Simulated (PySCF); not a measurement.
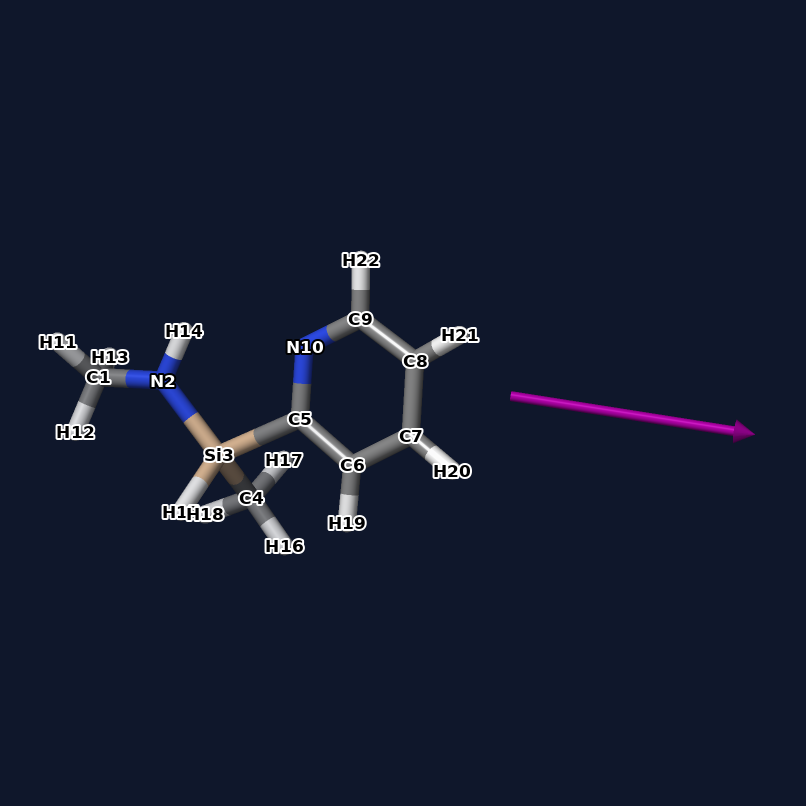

The arrow beside the molecule shows the direction of the dipole moment, from the negative to the positive end (its length means nothing). Computed geometry: GFN2-xTB optimisation. No frequency run is at hand to confirm it as a minimum. Level of theory: PBE0/pcSseg-1, gas phase (PySCF 2.14.0).

### Estimate the dipole moment.

1.58 D; it points from the side of H11 to the side of H20 (the outermost atoms at the two ends).

The geometry is semi-empirical. Around Si such bond lengths and angles can be off by a tenth of an ångström or more and by several degrees, and values that hang on the shape move with them.

Timing: the PBE0/pcSseg-1 NMR shielding run behind this (22 atoms in its input) needed 61 s of wall time on one thread of Arm Neoverse V1, with a peak memory of 1.1 GiB. The host was shared, so the time is rough.
